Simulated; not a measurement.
# What MgAs2 (built on the sites of a database entry of SrN2) distorts into

Which phase does MgAs2 (built on the sites of a database entry of SrN2) fall into along its unstable mode, and how much energy does it gain?

Main program and level: unnamed code; DFT PBE+D3(BJ), scalar-relativistic, plane waves, PAW.

The structure was built from a prototype and need not be the compound's stable phase.

## Step 1: Starting point

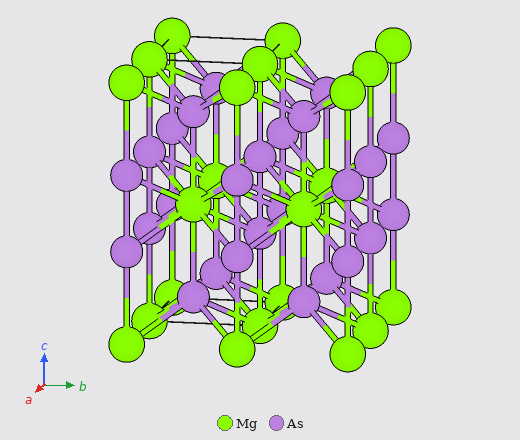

The starting structure, seen slightly off an axis (magnesium green, arsenic purple). 2×2×1 cells are drawn. This picture shows the conventional cell, with its axes. Some periodic images of atoms are drawn too.

As a file:

```cif
data_structure
_symmetry_space_group_name_H-M 'I4/mmm'
_symmetry_Int_Tables_number 139
_cell_length_a 3.6250
_cell_length_b 3.6250
_cell_length_c 8.6034
_cell_angle_alpha 90.000
_cell_angle_beta 90.000
_cell_angle_gamma 90.000
_cell_volume 113.05
loop_
_atom_site_label
_atom_site_type_symbol
_atom_site_symmetry_multiplicity
_atom_site_Wyckoff_symbol
_atom_site_fract_x
_atom_site_fract_y
_atom_site_fract_z
_atom_site_occupancy
Mg1 Mg 2 a 0.00000 0.00000 0.00000 1
As1 As 4 e 0.00000 0.00000 0.35390 1
```

## Step 2: Response at finite wavevector

The cell comes from relaxations at this level that are not shown. Stability and thermal properties need the whole zone. Linear response on a 4×4×4 q mesh gives force constants as far as a supercell of that size would.

File input.yaml:

```yaml
crystal:
  lattice:
    - [-1.8124776068, 1.8124776068, 4.3016932917]
    - [1.8124776068, -1.8124776068, 4.3016932917]
    - [1.8124776068, 1.8124776068, -4.3016932917]
  atoms:
    - { symbol: Mg, position: [0.0, 0.0, 0.0] }
    - { symbol: As, position: [0.3539007466, 0.3539007466, 0.0] }
    - { symbol: As, position: [0.6460992534, 0.6460992534, 0.0] }
kpoints:
  mp_grid: { grid: [16, 16, 16] }
hamiltonian:
  xc: pbe
  dispersion: d3bj
scf:
  occupations: { method: methfessel_paxton, width: 0.2 }
output:
  eigenvalues: true
phonons:
  method: dfpt
  qmesh: [4, 4, 4]
  temperatures: { t_max: 1000, t_step: 50 }
  qpath:
    path:
      - [[0.0, 0.0, 0.0], [0.0, 0.0, 0.5], [0.25, 0.25, 0.25], [0.0, 0.5, 0.0], [0.0, 0.0, 0.0], [0.5, 0.5, -0.5], [0.29438195, 0.70561805, -0.29438195]]
      - [[-0.29438195, 0.29438195, 0.29438195], [0.0, 0.0, 0.0]]
      - [[0.0, 0.0, 0.5], [-0.08876391, 0.08876391, 0.5]]
      - [[0.5, 0.5, -0.08876391], [0.5, 0.5, -0.5]]
    npoints: 10
```

On the command line:

```sh
$ dft run input.yaml --threads 8 --pin off --max-ram 14336MiB --backend cpu --events-out ev --progress --plain --runs-dir out
```

Numbers of over 12 decimals in the logs are rounded to 6 here.

What it wrote:

```text
Warning: phonons: the dynamical matrix that this run interpolates holds no multipole term above the dipole-dipole one, and a site of this crystal is no centre of inversion, so its interpolated transverse optical and acoustic branches and sound speeds can stay off near Gamma, and the density of states and the thermodynamics with them. What a run solves at a wave vector of phonons.qpoints, Gamma apart, where the deck admits one, is free of this, and under fd what a larger phonons.supercell samples
Engine: dft, x86_64-unknown-linux-gnu
Pseudopotentials: kind: paw
Pseudopotential: Mg, paw, valence charge 10, recommended cutoff 420 eV (normal), Mg.paw
Pseudopotential: As, paw, valence charge 15, recommended cutoff 420 eV (normal), As.paw
Functional definition: PBE
  parameter kappa = 0.804
  parameter beta = 0.066725
  exchange = pbe_x(kappa = kappa, mu = beta*pi^2/3)
  correlation = pbe_c(beta = beta)
Crystal: 3 atoms, lattice volume = 56.526 Å³
Basis set: ecut = 420 eV, 1075 PW (Γ), exchange–correlation on 72×72×72 points (8 copies of the dense FFT grid, shifted against one another)
Bands: 24, of which v1, the nominal top of the filled ones, is band 20 counted from 1 (19 counted from 0)
Symmetry: 16 space group operations
k-points: 349 of 4096
Non-local potential: Mg, projectors of the file, l = 0: 3, l = 1: 2, l = 2: 1
Non-local potential: As, projectors of the file, l = 0: 2, l = 1: 2, l = 2: 3, l = 3: 1
PAW form: soft (Blöchl's): semilocal exchange-correlation on the pseudo side does not see the compensation charge
PAW one-centre angular grid: Mg, 110 points (default); XC on 64 Gauss nodes
PAW one-centre angular grid: As, 590 points (default); XC on 64 Gauss nodes
Initial density: superposition of atomic densities (neutral atoms: chi_scale 0, normalization atom), corrected by the library's trained network
Initial wavefunctions: pseudopotential atomic-orbital guess
Functional: x = pbe(κ = 0.804, μ = 0.219515), c = pbe(β = 0.066725)
SCF iter   1: F=—  HF=-11637.426722 eV  |F-HF|=—  |Δ(HF+E_count)|=         —  Δρ=1.96e-3  dr2=2.36e-3  ethr=1.77e-3  ⟨swp⟩=5.1  Hψ=33516  notcnv=0
preconditioner: auto → Kerker (q_TF=auto, 2.575 Å⁻¹)  [metal: Δε(μ)=0.011 eV  Ē_g=8.823 eV  σ=0.200 eV  W_gap=0.05  n_scr=14 (ndim 8)  ℏωp=17.1 eV  f_vac=0.000  D(μ)=1.31/eV (n_scr^D=10)]
SCF iter   2: F=—  HF=-11637.426244 eV  |F-HF|=—  |Δ(HF+E_count)|=   4.78e-4  S|Δr|=    0.00e0  Δρ=1.24e-3  dr2=1.06e-3  ethr=5.90e-6  ⟨swp⟩=2.0  Hψ=16226  notcnv=0
SCF iter   3: F=—  HF=-11637.426105 eV  |F-HF|=—  |Δ(HF+E_count)|=   1.39e-4  S|Δr|=    0.00e0  Δρ=3.41e-4  dr2=3.06e-5  ethr=2.64e-6  ⟨swp⟩=2.0  Hψ=15000  notcnv=0
SCF iter   4: F=—  HF=-11637.426073 eV  |F-HF|=—  |Δ(HF+E_count)|=   3.16e-5  S|Δr|=    0.00e0  Δρ=1.51e-4  dr2=7.37e-6  ethr=7.65e-8  ⟨swp⟩=2.0  Hψ=14820  notcnv=0
SCF iter   5: F=—  HF=-11637.426072 eV  |F-HF|=—  |Δ(HF+E_count)|=   1.45e-6  S|Δr|=    0.00e0  Δρ=4.96e-5  dr2=1.01e-6  ethr=1.84e-8  ⟨swp⟩=2.0  Hψ=15214  notcnv=0
SCF iter   6: F=—  HF=-11637.426071 eV  |F-HF|=—  |Δ(HF+E_count)|=   6.16e-7  S|Δr|=    0.00e0  Δρ=3.10e-5  dr2=3.92e-7  ethr=2.53e-9  ⟨swp⟩=2.0  Hψ=15233  notcnv=0
SCF iter   7: F=—  HF=-11637.426071 eV  |F-HF|=—  |Δ(HF+E_count)|=   2.48e-7  S|Δr|=    0.00e0  Δρ=7.28e-6  dr2=2.96e-8  ethr=9.81e-10  ⟨swp⟩=2.0  Hψ=15344  notcnv=0
SCF iter   8: F=—  HF=-11637.426071 eV  |F-HF|=—  |Δ(HF+E_count)|=   6.20e-9  S|Δr|=    0.00e0  Δρ=1.55e-6  dr2=1.76e-9  ethr=7.40e-11  ⟨swp⟩=2.0  Hψ=15337  notcnv=0
SCF iter   9: F=—  HF=-11637.426071 eV  |F-HF|=—  |Δ(HF+E_count)|=  8.73e-11  S|Δr|=    0.00e0  Δρ=3.82e-7  dr2=7.68e-11  ethr=4.40e-12  ⟨swp⟩=2.9  Hψ=15488  notcnv=0
SCF iter  10: F=-11637.426071 eV  HF=-11637.426071 eV  |F-HF|=1.82e-12  |Δ(HF+E_count)|=  7.28e-12  S|Δr|=    0.00e0  Δρ=7.42e-8  dr2=3.13e-12  ethr=1.00e-12  ⟨swp⟩=5.8  Hψ=39716  notcnv=0
SCF 1 converged in 10 iterations: F = -11637.426071 eV  dr2 = 3.13e-12
  greatest PAW one-centre occupation: 1.000 electrons in one spin orbital (limit 2), on the Mg atom at site 0 (counted from 0), in its partial waves of l = 0
Initial density: read from a saved state, or passed on in memory by an earlier SCF of this step, an earlier step, the calling program or the single point that the run made first
iter 1 solved again at ethr=2.68e-8 eV; its pass at ethr=3.10e-3 eV (dr2=1.07e-5 eV) is discarded
SCF iter   1: F=—  HF=-11637.426071 eV  |F-HF|=—  |Δ(HF+E_count)|=         —  Δρ=3.30e-7  dr2=2.83e-11  ethr=2.68e-8  ⟨swp⟩=3.2  Hψ=58930  notcnv=0
eigensolver tolerance schedule: the retry pair's looser diagonalisation over-reported the residual by 378672.43 of it (diagonalisation noise at an unbounded share of the residual, at the tolerance the schedule requests for it); recorded, not acted on — ethr = c·dr2/N_el stays at c = 1.0e-1
preconditioner: auto → Kerker (q_TF=auto, 2.575 Å⁻¹)  [metal: Δε(μ)=0.011 eV  Ē_g=8.824 eV  σ=0.200 eV  W_gap=0.04  n_scr=14 (ndim 8)  ℏωp=17.1 eV  f_vac=0.000  D(μ)=1.31/eV (n_scr^D=10)]
SCF iter   2: F=—  HF=-11637.426071 eV  |F-HF|=—  |Δ(HF+E_count)|=   1.08e-7  S|Δr|=    0.00e0  Δρ=2.09e-7  dr2=7.76e-12  ethr=1.00e-12  ⟨swp⟩=3.3  Hψ=41091  notcnv=0
SCF iter   3: F=-11637.426071 eV  HF=-11637.426071 eV  |F-HF|=9.09e-12  |Δ(HF+E_count)|=  1.82e-12  S|Δr|=    0.00e0  Δρ=1.32e-7  dr2=3.55e-12  ethr=1.00e-12  ⟨swp⟩=2.0  Hψ=16673  notcnv=0
SCF 2 converged in 3 iterations: F = -11637.426071 eV  dr2 = 3.55e-12
phonons: the bands overlap, so this run is a metal and interpolates without the dipole-dipole term. If the crystal is really an insulator or semiconductor, its LO-TO splitting is missing
NSCF: frozen V_eff on 349 k-points
NSCF: frozen V_eff on 621 k-points
DFPT response loops at q = (0, 0, 0) (fractional): preconditioner auto → Kerker (q_TF=auto, 2.575 Å⁻¹) (partly filled bands, converged f_vac=0.000); β = 1.00, the filter's whole step (`scf.mixing.beta` (0.50) is not read by the response loops under this deck's `scf.mixing.preconditioner`; to damp them name `kerker` or `kerker_dos`, under which they read `scf.mixing.beta`, and type it under 1.00, their step now; both keys bind the ground state too); Broyden in place of MSR1
NSCF: frozen V_eff on 4352 k-points
DFPT response loops at q = (0, 0, 0.25) (fractional): mixed as the last ones told, above
NSCF: frozen V_eff on 2196 k-points
DFPT response loops at q = (0, 0, -0.5) (fractional): mixed as the last ones told, above
NSCF: frozen V_eff on 4352 k-points
DFPT response loops at q = (0, 0.25, 0) (fractional): mixed as the last ones told, above
NSCF: frozen V_eff on 8192 k-points
DFPT response loops at q = (0, 0.25, 0.25) (fractional): mixed as the last ones told, above
phonons.qmesh, q = [0.0000, 0.2500, 0.2500]: its response loops start from zero, take more passes and end by a threshold: the memory limit or budget leaves too little room for the subspace of the ground state's own states beside the solves, or none could be made (phonons.method)
NSCF: frozen V_eff on 2196 k-points
DFPT response loops at q = (0, -0.5, 0) (fractional): mixed as the last ones told, above
NSCF: frozen V_eff on 8192 k-points
DFPT response loops at q = (0, -0.5, 0.25) (fractional): mixed as the last ones told, above
phonons.qmesh, q = [0.0000, -0.5000, 0.2500]: its response loops start from zero, take more passes and end by a threshold: the memory limit or budget leaves too little room for the subspace of the ground state's own states beside the solves, or none could be made (phonons.method)
NSCF: frozen V_eff on 2096 k-points
DFPT response loops at q = (0.25, 0.25, 0.25) (fractional): mixed as the last ones told, above
NSCF: frozen V_eff on 2320 k-points
DFPT response loops at q = (0.25, 0.25, -0.25) (fractional): mixed as the last ones told, above
NSCF: frozen V_eff on 4352 k-points
DFPT response loops at q = (0.25, -0.5, -0.5) (fractional): mixed as the last ones told, above
NSCF: frozen V_eff on 2320 k-points
DFPT response loops at q = (0.25, -0.25, 0.25) (fractional): mixed as the last ones told, above
NSCF: frozen V_eff on 4352 k-points
DFPT response loops at q = (0.25, -0.25, -0.5) (fractional): mixed as the last ones told, above
NSCF: frozen V_eff on 1242 k-points
DFPT response loops at q = (-0.5, -0.5, -0.5) (fractional): mixed as the last ones told, above
SCF converged after 10 iterations
Stability not checked: this state was not tested for a lower state beside it, because cold or Methfessel-Paxton smearing, or corrected tetrahedra, fill the levels in a way that the test cannot read (fill_not_monotonic; see scf.lower_state_search)
Free energy (F): -11637.426071 eV
Harris-Foulkes:  -11637.426071 eV  (|F-HF|=1.82e-12)
Internal energy: -11637.425892 eV  (E = F + TS)
E sigma→0 (E₀):  -11637.426026 eV
Entropy (-TS):   -0.000179 eV (-0.060 meV/atom)
Fermi energy:    10.625405 eV
--- Per-component energies (eV) ---
  E_band       = -763.911155
  E_kinetic    = 283.001050
  E_local      = -4590.458203  (includes V_loc(G=0)·N_el)
  E_nonlocal   = -1246.447637
  E_hartree    = 2274.784617
  E_xc         = -188.678413
  E_vxc        = -197.534493  (∫ρ·V_xc dr)
  E_paw        = -3961.527332  (= ΣΔE_a)
  E_vpaw       = 437.958905  (= ΣTr[D̂ρ^β])
  E_aug_tail   = 0.000010  (compensation charges beyond the density's cutoff)
  E_ewald      = -4206.819981
  E_disp       = -1.280002  (pairwise vdW)
  E_smearing   = -0.000179  (= −TS)
  E_closure    = -0.000000  (closes the sum)
  Σ components = -11637.426071   (vs F -11637.426071, Δ=0.00e0)
--- Band table (eV; the first three rows and the last of 349) ---
  k-point 0: bands = [... 16 lower, 5.6854, 10.0794, 10.0794, 10.4882, 10.4882, 11.1309, 13.0788, 15.1715]
  k-point 1: bands = [... 16 lower, 5.7194, 9.5895, 9.8489, 10.0385, 10.2320, 11.8351, 13.6678, 15.5573]
  k-point 2: bands = [... 16 lower, 5.8002, 9.0350, 9.2580, 9.2982, 9.6484, 13.0068, 14.7824, 16.5135]
  k-point 348: bands = [... 16 lower, 8.4867, 8.4867, 8.6179, 13.1804, 13.6591, 13.6844, 13.6844, 13.6991]
--- Phonons (Γ-DFPT): 4 representative perturbations + reference (Σ response iterations 12) ---
  ASR residual: 1.981e-5 → 0.000e0 eV/Å²; symmetrization residual: 6.315e-7 eV/Å²
  pairwise dispersion correction: d3bj (s6 = 1.0, s8 = 0.7875, a1 = 0.4289, a2_bohr = 4.4407), with the weights of each atom's references fixed at the reference crystal's, and the forces and stress that the weights' published response gives there kept as a pressure on the atom's counted neighbours (hamiltonian.dispersion)
  ASR residual per site (eV/Å²): 1.63e-5 1.98e-5 1.98e-5
  Γ frequencies (cm⁻¹): 0.00 0.00 0.00 90.24 90.24 150.28 175.32 221.85 221.85
--- Phonons (arbitrary-q DFPT): 13 irreducible q on the 4×4×4 mesh ---
  q = [0.0000, 0.0000, 0.0000] (star 1, of the zone-centre solve; hermiticity 3.34e-7, symmetrization 5.81e-13): -0.00 0.00 0.00 90.24 90.24 150.28 175.32 221.85 221.85
  q = [0.0000, 0.0000, 0.2500] (star 4, 4 solved perturbations in 6672 linear systems a pass and spin channel, the states on 2176 of 4096 k-point pairs; hermiticity 2.31e-7, symmetrization 2.74e-12): -20.68 39.66 42.98 66.22 98.31 156.30 184.88 229.94 231.63
  q = [0.0000, 0.0000, -0.5000] (star 2, 4 solved perturbations in 3438 linear systems a pass and spin channel, the states on 1098 of 4096 k-point pairs; hermiticity 1.08e-7, symmetrization 5.90e-13): -66.31 39.87 48.34 89.09 92.91 172.80 179.95 235.45 240.71
  q = [0.0000, 0.2500, 0.0000] (star 8, 6 solved perturbations on 2176 of 4096 k-point pairs; hermiticity 6.65e-7, symmetrization 1.07e-12): 28.76 52.87 54.87 77.49 83.53 147.99 184.82 207.82 229.79
  q = [0.0000, 0.2500, 0.2500] (star 16, 6 solved perturbations on 4096 of 4096 k-point pairs: no pair is spared here; hermiticity 1.57e-6, symmetrization 4.31e-13): -9.95 51.28 60.87 72.73 86.28 157.95 183.76 220.07 242.14
  q = [0.0000, -0.5000, 0.0000] (star 4, 6 solved perturbations on 1098 of 4096 k-point pairs; hermiticity 2.01e-7, symmetrization 8.38e-13): 48.65 52.55 72.84 74.01 107.58 122.91 192.16 197.39 243.01
  q = [0.0000, -0.5000, 0.2500] (star 8, 4 solved perturbations in 12544 linear systems a pass and spin channel, the states on 4096 of 4096 k-point pairs; hermiticity 6.64e-7, symmetrization 9.97e-13): -41.16 47.42 59.60 81.51 93.06 136.29 182.05 226.95 231.21
  q = [0.2500, 0.2500, 0.2500] (star 2, 4 solved perturbations in 3274 linear systems a pass and spin channel, the states on 1048 of 4096 k-point pairs; hermiticity 3.36e-7, symmetrization 9.39e-13): 33.18 33.18 37.55 89.23 89.23 138.97 189.82 237.86 237.86
  q = [0.2500, 0.2500, -0.2500] (star 2, 4 solved perturbations in 3616 linear systems a pass and spin channel, the states on 1160 of 4096 k-point pairs; hermiticity 5.37e-7, symmetrization 9.40e-13): -15.69 16.70 16.70 79.45 79.45 140.80 194.58 220.82 220.82
  q = [0.2500, -0.5000, -0.5000] (star 8, 6 solved perturbations on 2176 of 4096 k-point pairs; hermiticity 4.64e-7, symmetrization 1.03e-12): -16.29 40.57 46.94 75.99 77.79 144.72 185.02 210.93 245.27
  q = [0.2500, -0.2500, 0.2500] (star 4, 6 solved perturbations on 1160 of 4096 k-point pairs; hermiticity 4.33e-7, symmetrization 1.00e-12): -17.41 36.92 67.46 73.98 105.10 134.06 192.77 197.23 245.30
  q = [0.2500, -0.2500, -0.5000] (star 4, 4 solved perturbations in 6672 linear systems a pass and spin channel, the states on 2176 of 4096 k-point pairs; hermiticity 1.58e-7, symmetrization 8.13e-13): -29.04 57.58 62.24 86.05 86.67 148.45 184.41 230.05 231.23
  q = [-0.5000, -0.5000, -0.5000] (star 1, 4 solved perturbations in 1940 linear systems a pass and spin channel, the states on 621 of 4096 k-point pairs; hermiticity 1.92e-7, symmetrization 9.69e-13): 21.49 21.49 63.54 82.24 82.24 172.43 189.08 218.56 218.56
  sum rule: each row above includes the acoustic sum rule's correction from the zone centre's row sums; it moved no ω² by more than (0.43 cm⁻¹)²
  mesh force constants: q→R imaginary residual 1.83e-18; ASR residual 1.981e-5 → 0.000e0 eV/Å²; symmetrization residual 8.882e-16 eV/Å²
  interpolated dispersion: 94 rows × 9 modes
  density of states and harmonic sums: on the 20×20×24 q-mesh, interpolated from the force constants of a 4×4×4 supercell (no non-analytic term)
  largest difference from the sums on the solved wave vectors: F 8.22e-2 eV, S 1.03e-4 and C_V 2.11e-5 eV/K
  zero-point energy: 0.066042 eV/cell   skipped modes (ω ≤ 0): 1293, of them read as no rigid motion or as one in doubt: 1290 (5.515e-1 modes/cell left out, lowest -66.31 cm⁻¹)   left out of the sums: 6.13e-2 of the cell's modes: C_V's classical limit lies that fraction below 3 k_B per atom; for a crystal, a wire or a layer, F and S can be off by more, and a phonons.interpolated_qmesh denser along its periods is the remedy for the sampling
```

The job ended after 33 min (8 threads of AMD EPYC 9R14 (Zen 4), shared host; peak memory 10 GiB; 4.1 h of CPU time).

Numbers from this step:

- volume per atom: 18.84 Å³
- gap on the k-mesh: 0 eV
- sum-rule residual before enforcement: 1.98e-5 eV/Å²
- lowest frequency on the path: -66.31 cm⁻¹
- point group: 4/mmm
- highest frequency on the path or at a solved wavevector: 252.2 cm⁻¹
- highest optical mode at the zone centre (no LO-TO term): 221.8 cm⁻¹
- lowest optical zone-centre mode: 90.24 cm⁻¹
- lowest mode on the q mesh (acoustic modes at Γ apart): -66.31 cm⁻¹

Frequencies (cm⁻¹) solved at each irreducible wavevector; negative means imaginary. Frequencies by wavevector, by row:

```
q in reciprocal lattice units  star  mode 1  mode 2  mode 3  mode 4  mode 5  mode 6  mode 7  mode 8  mode 9
                        0 0 0     1       0       0       0    90.2    90.2   150.3   175.3   221.8   221.8
                     0 0 0.25     4   -20.7    39.7      43    66.2    98.3   156.3   184.9   229.9   231.6
                     0 0 -0.5     2   -66.3    39.9    48.3    89.1    92.9   172.8   179.9   235.4   240.7
                     0 0.25 0     8    28.8    52.9    54.9    77.5    83.5     148   184.8   207.8   229.8
                  0 0.25 0.25    16    -9.9    51.3    60.9    72.7    86.3   157.9   183.8   220.1   242.1
                     0 -0.5 0     4    48.6    52.5    72.8      74   107.6   122.9   192.2   197.4     243
                  0 -0.5 0.25     8   -41.2    47.4    59.6    81.5    93.1   136.3   182.1   226.9   231.2
               0.25 0.25 0.25     2    33.2    33.2    37.5    89.2    89.2     139   189.8   237.9   237.9
              0.25 0.25 -0.25     2   -15.7    16.7    16.7    79.5    79.5   140.8   194.6   220.8   220.8
               0.25 -0.5 -0.5     8   -16.3    40.6    46.9      76    77.8   144.7     185   210.9   245.3
              0.25 -0.25 0.25     4   -17.4    36.9    67.5      74   105.1   134.1   192.8   197.2   245.3
              0.25 -0.25 -0.5     4     -29    57.6    62.2      86    86.7   148.4   184.4   230.1   231.2
               -0.5 -0.5 -0.5     1    21.5    21.5    63.5    82.2    82.2   172.4   189.1   218.6   218.6
```

Interpolated from a 4×4×4 q mesh. The phonon branches at the labelled points (cm⁻¹):

```
     point  branch 1  branch 2  branch 3  branch 4  branch 5  branch 6  branch 7  branch 8  branch 9
         Γ         0         0         0        90        90       150       175       222       222
         X       -66        40        48        89        93       173       180       235       241
         P        33        33        38        89        89       139       190       238       238
         N        49        53        73        74       108       123       192       197       243
         Γ         0         0         0        90        90       150       175       222       222
         M        22        22        64        82        82       172       189       219       219
         S       -25        35        64        69        93       133       194       202       251
jump to S0       -25        35        64        69        93       133       194       202       251
         Γ         0         0         0        90        90       150       175       222       222
 jump to X       -66        40        48        89        93       173       180       235       241
         R       -58        55        61        85        92       174       176       234       235
jump to G′       -58        55        61        85        92       174       176       234       235
         M        22        22        64        82        82       172       189       219       219
```

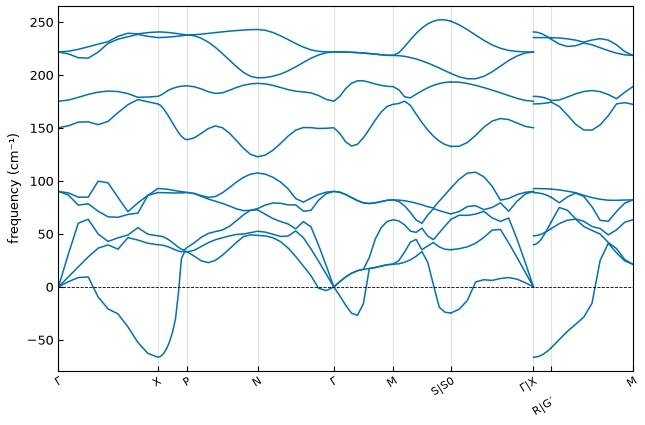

Phonon branches along the path.

Symmetry leaves 13 wavevectors to solve. The lowest mode among them, the acoustic zeros apart, lies at q = (0, 0, -0.5) and is imaginary, 66.3i cm⁻¹, so the energy falls along it.

(Continued in part 2 of 4.)

[Logs are printed without paths, hosts, clocks, repeated set-up lines and the standing remarks that a program may print on its own settings, such as how far it seeks lower states.]

[Hosts, paths, dates, database ids (printed as entryN), source tags and the programs' standing remarks are cut or masked in the printed files.]
